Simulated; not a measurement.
# Current across vacuum gaps: Ru(0001) / 4.0 Å vacuum / Ru(0001) and others

Aim: how fast does the conductance fall with the vacuum gap, starting from Ru(0001) / 4.0 Å vacuum / Ru(0001)?

Main program and level: unnamed code; plane-wave DFT, PBE, PAW files; density and current solved under bias between two reservoirs (Landauer), atoms on ideal sites; PAW set soft_1.

## 1. Starting point

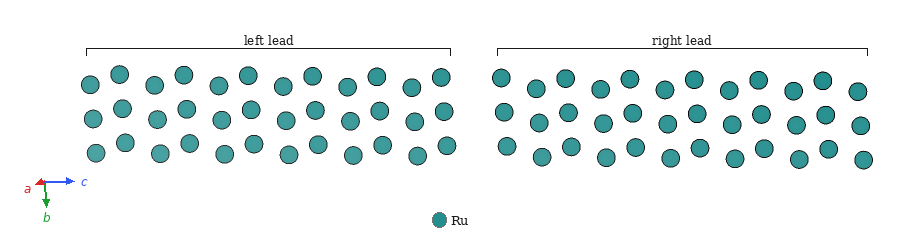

The starting structure, seen from the side, with the c axis across the page (ruthenium teal). 1×3×1 cells are drawn.

The cell holds 24 atoms: 24 Ru. Its edges and angles: a = 2.706 Å, b = 2.706 Å, c = 65.101 Å, α = 90.0°, β = 90.0°, γ = 120.0°. It derives from Ru. Regions: left lead, 12 atoms (12 Ru); right lead, 12 atoms (12 Ru). Vacuum lies along c.

## 2. The sweep at 4.0 Å

The density is solved on a 8×8 mesh with one point along the slab's normal, since vacuum closes the cell; the transmission takes a finer 18×18 mesh, because tunnelling weighs small parts of the zone. The current is taken at 300 K, and the energy step of 0.036 eV resolves that Fermi function; the density is filled with the wider smearing of 0.1 eV, which the coarser mesh needs. The outer part of each lead acts as a reservoir.

The input, input.yaml:

```yaml
crystal:
  lattice:
    - [2.7058, 0.0, 0.0]
    - [-1.3529, 2.3432915376, 0.0]
    - [0.0, 0.0, 65.1009]
  atoms:
    - { symbol: Ru, position: [0.3333333333, 0.6666666667, 0.1075253952] }
    - { symbol: Ru, position: [0.6666666667, 0.3333333333, 0.1404120373] }
    - { symbol: Ru, position: [0.3333333333, 0.6666666667, 0.1732986794] }
    - { symbol: Ru, position: [0.6666666667, 0.3333333333, 0.2061853216] }
    - { symbol: Ru, position: [0.3333333333, 0.6666666667, 0.2390719637] }
    - { symbol: Ru, position: [0.6666666667, 0.3333333333, 0.2719586058] }
    - { symbol: Ru, position: [0.3333333333, 0.6666666667, 0.3048452479] }
    - { symbol: Ru, position: [0.6666666667, 0.3333333333, 0.33773189] }
    - { symbol: Ru, position: [0.3333333333, 0.6666666667, 0.3706185322] }
    - { symbol: Ru, position: [0.6666666667, 0.3333333333, 0.4035051743] }
    - { symbol: Ru, position: [0.3333333333, 0.6666666667, 0.4363918164] }
    - { symbol: Ru, position: [0.6666666667, 0.3333333333, 0.4692784585] }
    - { symbol: Ru, position: [0.6666666667, 0.3333333333, 0.5307215415] }
    - { symbol: Ru, position: [0.3333333333, 0.6666666667, 0.5636081836] }
    - { symbol: Ru, position: [0.6666666667, 0.3333333333, 0.5964948257] }
    - { symbol: Ru, position: [0.3333333333, 0.6666666667, 0.6293814678] }
    - { symbol: Ru, position: [0.6666666667, 0.3333333333, 0.66226811] }
    - { symbol: Ru, position: [0.3333333333, 0.6666666667, 0.6951547521] }
    - { symbol: Ru, position: [0.6666666667, 0.3333333333, 0.7280413942] }
    - { symbol: Ru, position: [0.3333333333, 0.6666666667, 0.7609280363] }
    - { symbol: Ru, position: [0.6666666667, 0.3333333333, 0.7938146784] }
    - { symbol: Ru, position: [0.3333333333, 0.6666666667, 0.8267013206] }
    - { symbol: Ru, position: [0.6666666667, 0.3333333333, 0.8595879627] }
    - { symbol: Ru, position: [0.3333333333, 0.6666666667, 0.8924746048] }
kpoints:
  mp_grid: { grid: [8, 8, 1] }
hamiltonian:
  xc: pbe
  pseudopotentials: { kind: paw, paw: { folder: soft_1 } }
scf:
  occupations: { method: fermi_dirac, width: 0.1 }
  max_iter: 80
output:
  current_voltage:
    leads: [[5, 7], [17, 19]]
    bias: [0.4, 0.8]
    kmesh: [18, 18]
    de: 0.036
    electrode_ends: [11, 12]
  write_potential: true
  write_density: true
  volumetric_format: npy
  elf: true
```

Command:

```console
$ dft run input.yaml --threads 4 --pin off --max-ram 15360MiB --backend cpu --events-out ev --progress --plain --runs-dir out
```

Numbers of over 12 decimals in the logs are rounded to 6 here.

Log:

```text
Engine: dft, aarch64-unknown-linux-gnu
Pseudopotentials: kind: paw
Pseudopotential: Ru, paw, valence charge 16, recommended cutoff 420 eV (normal), soft_1/Ru.paw
Functional definition: PBE
  parameter kappa = 0.804
  parameter beta = 0.066725
  exchange = pbe_x(kappa = kappa, mu = beta*pi^2/3)
  correlation = pbe_c(beta = beta)
Crystal: 24 atoms, lattice volume = 412.771 Å³
Basis set: ecut = 420 eV, 8167 PW (Γ)
Bands: 231, of which v1, the nominal top of the filled ones, is band 192 counted from 1 (191 counted from 0)
Symmetry: 12 space group operations
Space group: P-6m2 (ITA 187), of the structure as read, at distance tolerance 7.4e-5 Å
k-points: 10 of 64 (time reversal used)
Non-local potential: Ru, projectors of the file, l = 0: 3, l = 1: 2, l = 2: 2, l = 3: 1
PAW form: soft (Blöchl's): semilocal exchange-correlation on the pseudo side does not see the compensation charge
PAW one-centre angular grid: Ru, 590 points (default); XC on 64 Gauss nodes
Initial density: superposition of atomic densities (neutral atoms: chi_scale 0, normalization atom)
Initial wavefunctions: pseudopotential atomic-orbital guess
Functional: x = pbe(κ = 0.804, μ = 0.219515), c = pbe(β = 0.066725)
SCF iter   1: F=—  HF=-141101.398542 eV  |F-HF|=—  |Δ(HF+E_count)|=         —  Δρ=1.07e-1  dr2=9.59e1  ethr=3.10e-3  ⟨swp⟩=6.9  Hψ=8552  notcnv=0  defer=13
preconditioner: auto → LDOS  [metal: Δε(μ)=0.015 eV  Ē_g=5.263 eV  σ=0.100 eV  W_gap=0.04  n_scr=84 (ndim 8)  ℏωp=25.3 eV  f_vac=0.180  D(μ)=17.70/eV (n_scr^D=146)  β→1.0]
SCF iter   2: F=—  HF=-141103.447315 eV  |F-HF|=—  |Δ(HF+E_count)|=    2.05e0  Δρ=1.15e-1  dr2=8.01e1  ethr=3.10e-3  ⟨swp⟩=3.5  Hψ=6324  notcnv=0  defer=20
SCF iter   3: F=—  HF=-141086.130179 eV  |F-HF|=—  |Δ(HF+E_count)|=    1.73e1  Δρ=6.32e-3  dr2=8.07e-1  ethr=3.10e-3  ⟨swp⟩=2.9  Hψ=5301  notcnv=0  defer=21
SCF iter   4: F=—  HF=-141086.093686 eV  |F-HF|=—  |Δ(HF+E_count)|=   3.65e-2  Δρ=2.53e-3  dr2=5.75e-2  ethr=2.10e-4  ⟨swp⟩=2.0  Hψ=3650  notcnv=0  defer=21
SCF iter   5: F=—  HF=-141086.086149 eV  |F-HF|=—  |Δ(HF+E_count)|=   7.54e-3  Δρ=8.89e-4  dr2=6.11e-3  ethr=1.50e-5  ⟨swp⟩=2.7  Hψ=3962  notcnv=0  defer=21
SCF iter   6: F=—  HF=-141086.085501 eV  |F-HF|=—  |Δ(HF+E_count)|=   6.48e-4  Δρ=3.66e-4  dr2=7.11e-4  ethr=1.59e-6  ⟨swp⟩=2.8  Hψ=4006  notcnv=0  defer=21
SCF iter   7: F=—  HF=-141086.085797 eV  |F-HF|=—  |Δ(HF+E_count)|=   2.96e-4  Δρ=1.60e-4  dr2=3.75e-4  ethr=1.85e-7  ⟨swp⟩=2.4  Hψ=3656  notcnv=0  defer=21
SCF iter   8: F=—  HF=-141086.085779 eV  |F-HF|=—  |Δ(HF+E_count)|=   1.80e-5  Δρ=5.34e-5  dr2=4.33e-5  ethr=9.77e-8  ⟨swp⟩=2.3  Hψ=3422  notcnv=0  defer=21
SCF iter   9: F=—  HF=-141086.086196 eV  |F-HF|=—  |Δ(HF+E_count)|=   4.17e-4  Δρ=2.60e-5  dr2=5.67e-6  ethr=1.13e-8  ⟨swp⟩=2.8  Hψ=3795  notcnv=0  defer=21
SCF iter  10: F=—  HF=-141086.086197 eV  |F-HF|=—  |Δ(HF+E_count)|=   1.20e-6  Δρ=8.36e-6  dr2=8.78e-7  ethr=1.48e-9  ⟨swp⟩=2.5  Hψ=3629  notcnv=0  defer=21
SCF iter  11: F=—  HF=-141086.086197 eV  |F-HF|=—  |Δ(HF+E_count)|=   3.60e-8  Δρ=3.28e-6  dr2=1.52e-7  ethr=2.29e-10  ⟨swp⟩=3.2  Hψ=4346  notcnv=0  defer=21
SCF iter  12: F=-141086.086197 eV  HF=-141086.086197 eV  |F-HF|=6.14e-9  |Δ(HF+E_count)|=   3.64e-9  Δρ=1.66e-6  dr2=2.24e-8  ethr=2.60e-11  ⟨swp⟩=6.7  Hψ=5616  notcnv=0
SCF 1 converged in 12 iterations: F = -141086.086197 eV  dr2 = 2.24e-8
  greatest PAW one-centre occupation: 1.000 electrons in one spin orbital (limit 2), on the Ru atom at site 9 (counted from 0), in its partial waves of l = 0
bias +0 V, iteration  1: dr2 2.72e-1 eV, mean Fermi level 17.3584 eV
bias +0 V, iteration  2: dr2 9.03e-3 eV, mean Fermi level 17.3621 eV
bias +0 V, iteration  3: dr2 1.78e-3 eV, mean Fermi level 17.3613 eV
bias +0 V, iteration  4: dr2 1.71e-4 eV, mean Fermi level 17.3617 eV
bias +0 V, iteration  5: dr2 8.17e-6 eV, mean Fermi level 17.3618 eV
bias +0 V, iteration  6: dr2 1.48e-6 eV, mean Fermi level 17.3618 eV
bias +0 V, iteration  7: dr2 1.49e-7 eV, mean Fermi level 17.3618 eV
bias +0 V, iteration  8: dr2 1.41e-8 eV, mean Fermi level 17.3618 eV
bias +0.4 V, iteration  1: dr2 2.77e2 eV, mean Fermi level 17.3753 eV
bias +0.4 V, iteration  2: dr2 5.95e1 eV, mean Fermi level 17.3685 eV
bias +0.4 V, iteration  3: dr2 2.48e-1 eV, mean Fermi level 17.3652 eV
bias +0.4 V, iteration  4: dr2 1.64e-2 eV, mean Fermi level 17.3648 eV
bias +0.4 V, iteration  5: dr2 1.87e-3 eV, mean Fermi level 17.3652 eV
bias +0.4 V, iteration  6: dr2 1.08e-4 eV, mean Fermi level 17.3650 eV
bias +0.4 V, iteration  7: dr2 7.57e-6 eV, mean Fermi level 17.3650 eV
bias +0.4 V, iteration  8: dr2 2.25e-6 eV, mean Fermi level 17.3650 eV
bias +0.4 V, iteration  9: dr2 2.75e-7 eV, mean Fermi level 17.3650 eV
bias +0.4 V, iteration 10: dr2 1.03e-8 eV, mean Fermi level 17.3650 eV
bias +0.8 V, iteration  1: dr2 8.74e-1 eV, mean Fermi level 17.3726 eV
bias +0.8 V, iteration  2: dr2 1.09e-1 eV, mean Fermi level 17.3730 eV
bias +0.8 V, iteration  3: dr2 8.35e-3 eV, mean Fermi level 17.3727 eV
bias +0.8 V, iteration  4: dr2 5.45e-4 eV, mean Fermi level 17.3726 eV
bias +0.8 V, iteration  5: dr2 4.30e-5 eV, mean Fermi level 17.3725 eV
bias +0.8 V, iteration  6: dr2 3.39e-6 eV, mean Fermi level 17.3724 eV
bias +0.8 V, iteration  7: dr2 1.08e-6 eV, mean Fermi level 17.3725 eV
bias +0.8 V, iteration  8: dr2 1.07e-7 eV, mean Fermi level 17.3725 eV
bias +0.8 V, iteration  9: dr2 1.99e-8 eV, mean Fermi level 17.3725 eV
transmission: 163 of 1628 steps passed
transmission: 326 of 1628 steps passed
[...]
transmission: 1628 of 1628 steps passed
WARN: The output density's exchange-correlation potential varies sharply where the density is thin. Do not read a vacuum level from v_tot or v_xc, or from such a field of the output density. On a cell that repeats whose density bears no net charge and no dipole along the vacuum's axis use v_es (v_loc + v_h of the components); under efield.dipole_correction with no amplitude use v_es + v_field, which holds any externa [...]
SCF converged after 12 iterations
Free energy (F): -141086.086197 eV
Harris-Foulkes:  -141086.086197 eV  (|F-HF|=6.14e-9)
Internal energy: -141085.378868 eV  (E = F + TS)
E sigma→0 (E₀):  -141085.732532 eV
Entropy (-TS):   -0.707329 eV (-29.472 meV/atom)
Fermi energy:    17.352108 eV
--- Per-component energies (eV) ---
  E_band       = -3604.433338
  E_kinetic    = 11034.147151
  E_local      = -692291.687421  (includes V_loc(G=0)·N_el)
  E_nonlocal   = 9906.785780
  E_hartree    = 339882.598709
  E_xc         = -4074.714662
  E_vxc        = -5152.282029  (∫ρ·V_xc dr)
  E_paw        = -84037.297440  (= ΣΔE_a)
  E_vpaw       = -6866.574860  (= ΣTr[D̂ρ^β])
  E_aug_tail   = 0.015022  (compensation charges beyond the density's cutoff)
  E_ewald      = 278494.773993
  E_smearing   = -0.707329  (= −TS)
  E_closure    = 0.000000  (closes the sum)
  Σ components = -141086.086197   (vs F -141086.086197, Δ=0.00e0)
--- Band table (eV; the first three rows and the last of 10) ---
  k-point 0: bands = [... 188 lower, 16.1024, 16.3503, 16.3503, 16.3510, 16.3510, 16.4425, 16.6850, 16.6850, ... 35 higher]
  k-point 1: bands = [... 188 lower, 15.9392, 15.9420, 15.9849, 15.9860, 16.0338, 16.2418, 16.2431, 16.3566, ... 35 higher]
  k-point 2: bands = [... 188 lower, 16.5853, 16.6352, 16.6354, 16.7400, 16.7469, 16.8361, 16.8686, 16.8697, ... 35 higher]
  k-point 9: bands = [... 188 lower, 17.8667, 18.0215, 18.0215, 18.1269, 18.2722, 18.2745, 18.3060, 18.3121, ... 35 higher]
--- Current–voltage curve ---
  leads      : [5, 7] from 7.00 to 30.55 and [17, 19] from 34.55 to 58.10 Å, reservoirs outside 21.99 and 43.11
  electrodes : end at 30.55 and 34.55 Å
  density    : 415 bands, filled at a thermal energy of 1.000e-1 eV; current at 300 K
  bias (V)   current (A)   every other point   every other energy   edges, levels   drop (V)   electrons moved   misfit (meV)   iterations
        +0      0.0000e0            0.0000e0             0.0000e0        0.0000e0     +0.000            0.00e0           67.8   8
      +0.4     7.4520e-6           7.1871e-6            7.4429e-6       3.1380e-7     +0.289           1.87e-3           82.2   10
      +0.8     1.4154e-5           1.4177e-5            1.4108e-5       2.0847e-7     +0.602           5.38e-3           96.0   9
  At 0 V the conductance is 2.4092e-5 S, 3.7997e14 S/m².
```

Elapsed: 9.3 min, on 4 threads of Arm Neoverse V2, shared host; peak memory 4.4 GiB.

In the SCF lines HF is the Harris–Foulkes energy and dr2 the Hartree energy of the density residual, in eV; the loop may stop once dr2 is under the threshold and the program's other checks hold. Hψ counts applications of the Hamiltonian.

This step gave:

* free energy: -141086.0862 eV
* energy at zero smearing: -141085.7325 eV
* Fermi energy: 17.35 eV
* conductance at 0 V: 3.80e14 S/m²
* conductance at 0 V per cell: 0.3109 G₀
* current at 0.4 V: 7.45e-6 A
* voltage drop at 0.4 V: 0.2887 V
* current at 0.8 V: 1.42e-5 A
* voltage drop at 0.8 V: 0.6023 V
* cell area: 6.340 Å²
* I/V at the lowest positive bias, per cell: 0.2404 G₀

Cell area 6.340 Å². Table of current through one cell, I by bias:

```
bias (V)  current through one cell, I (μA)
   0.000                                 0
   0.400                              7.45
   0.800                              14.2
```

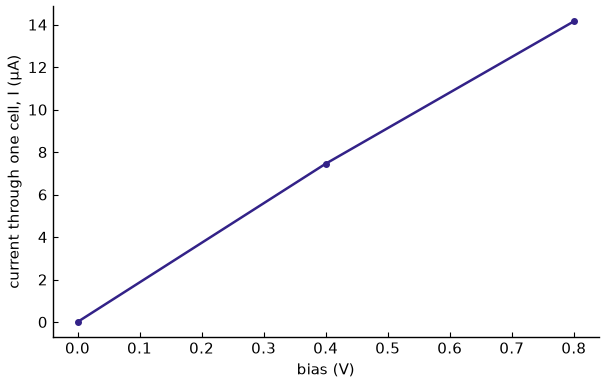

Current through one cell, I, plotted against bias.

Curves for up to five of the biases; the window between the two Fermi levels is ±V/2. Table of transmission per spin, zone mean by energy, zero at the mean Fermi level; read off at these points:

```csv
energy (eV),0 V,0.4 V,0.8 V
-0.684,-,-,0.138
-0.540,-,-,0.143
-0.396,-,0.212,0.205
-0.252,0.304,0.227,0.237
-0.216,0.288,0.210,0.230
-0.180,0.296,0.201,0.217
-0.072,0.291,0.216,0.196
0.000,0.309,0.235,0.192
0.036,0.323,0.248,0.202
0.072,0.298,0.247,0.235
0.216,0.333,0.294,0.247
0.396,-,0.246,0.219
0.540,-,-,0.205
0.684,-,-,0.220
```

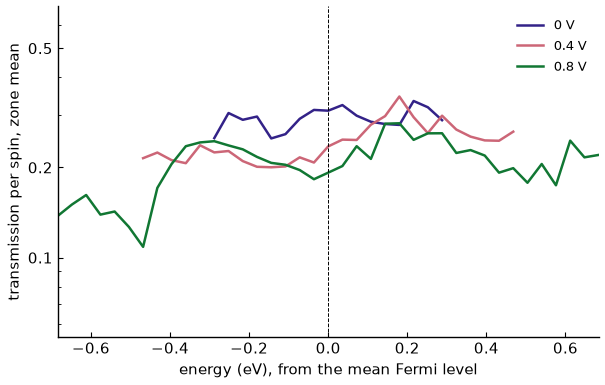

Transmission per spin, zone mean, plotted against energy.

Table of open channels of the leads at 0 V, zone mean by energy, zero at the Fermi level:

| energy (eV) | channels left | channels right |
| --- | --- | --- |
| -0.288 | 1.34 | 1.34 |
| -0.252 | 1.34 | 1.34 |
| -0.216 | 1.38 | 1.38 |
| -0.180 | 1.41 | 1.41 |
| -0.144 | 1.52 | 1.52 |
| -0.108 | 1.45 | 1.45 |
| -0.072 | 1.45 | 1.45 |
| -0.036 | 1.43 | 1.43 |
| 0.000 | 1.41 | 1.41 |
| 0.036 | 1.41 | 1.41 |
| 0.072 | 1.41 | 1.41 |
| 0.108 | 1.41 | 1.41 |
| 0.144 | 1.40 | 1.40 |
| 0.180 | 1.28 | 1.28 |
| 0.216 | 1.30 | 1.30 |
| 0.252 | 1.30 | 1.30 |
| 0.288 | 1.27 | 1.27 |

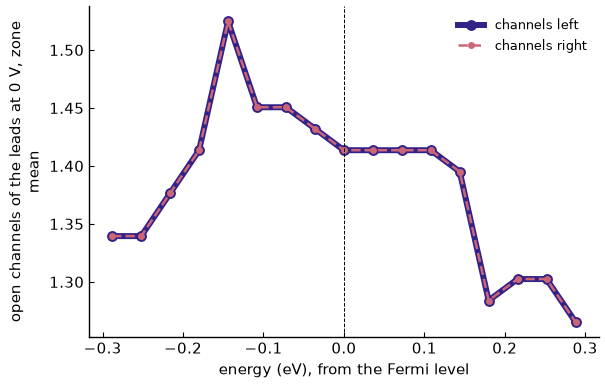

Open channels of the leads at 0 V, zone mean, plotted against energy.

The Hartree potential energy less that at 0 V, planar mean (0.4 V) oscillates, so the rows of the table below give means over windows of 5 Å about each position, cut where the curve ends. Its maxima inside the range that stand out by 2 % of the span (Å: eV): 6.1: 0.205, 30.4: 0.160, 35.8: -0.110. Its minima: 28.4: 0.113, 34.5: -0.146, 59.2: -0.199.

Table of Hartree potential energy less that at 0 V, planar mean by z; means over each step:

| z (Å) | 0.4 V (eV) | 0.8 V (eV) |
| --- | --- | --- |
| 0 | 0.0492 | 0.106 |
| 5 | 0.173 | 0.352 |
| 10 | 0.201 | 0.406 |
| 15 | 0.184 | 0.375 |
| 20 | 0.155 | 0.319 |
| 25 | 0.128 | 0.265 |
| 30 | 0.104 | 0.214 |
| 35 | -0.105 | -0.240 |
| 40 | -0.136 | -0.293 |
| 45 | -0.158 | -0.326 |
| 50 | -0.179 | -0.359 |
| 55 | -0.194 | -0.385 |
| 60 | -0.171 | -0.335 |

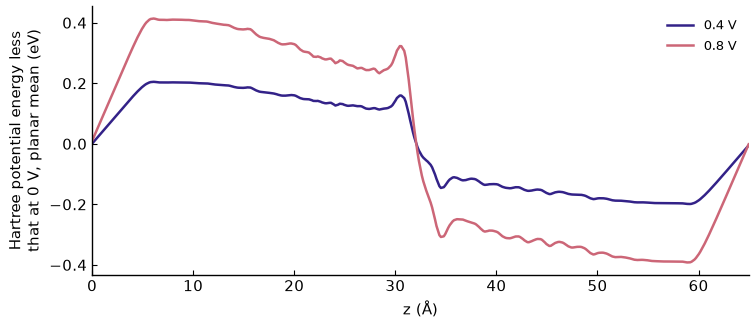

Hartree potential energy less that at 0 V, planar mean, plotted against z.

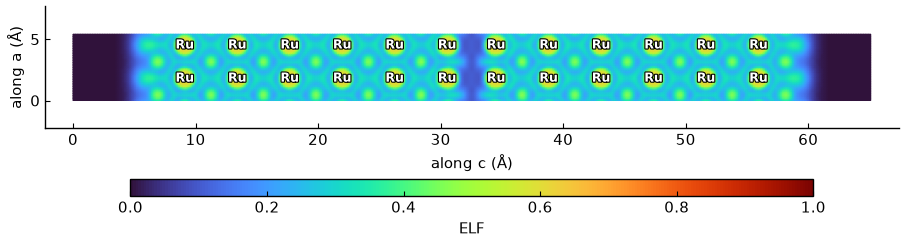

ELF in the ca plane at fractional y = 0.333, with atoms of Ru within 0.2 Å of it. It is the smooth field of the valence electrons, not physical close to the nuclei.

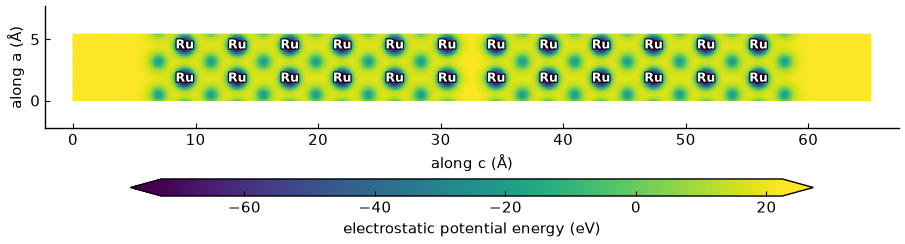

Electrostatic potential energy in the ca plane at fractional y = 0.333, with atoms of Ru within 0.2 Å of it. With pseudopotentials it is smooth inside the atoms' cores, unlike the true potential.

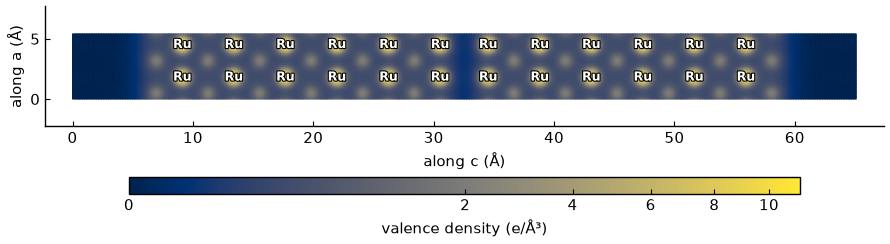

Valence density in the ca plane at fractional y = 0.333, with atoms of Ru within 0.2 Å of it. It is the smooth field of the valence electrons, not physical close to the nuclei. The colour scale is stretched toward low values.

I/V at 0.4 V is 0.2404 G0 per cell. The conductance at 0 V is 1.3 times that: the 0 V transmission averaged over ±0.2 eV is 0.29; the step from there to 0.24 is the change of the transmission under bias.

By hand: at 0.8 V the transmission averages 0.228 per spin between −V/2 and V/2, so I ≈ G0 T V = 7.748×10⁻⁵ S × 0.228 × 0.8 V = 1.4e-5 A, against 1.4e-5 A from the program's sum.

[end of part 1 of 2]

[Logs are printed without paths, hosts, clocks, repeated set-up lines and the standing remarks that a program may print on its own settings, such as how far it seeks lower states.]

[Hosts, paths, dates, database ids (printed as entryN), source tags and the programs' standing remarks are cut or masked in the printed files.]
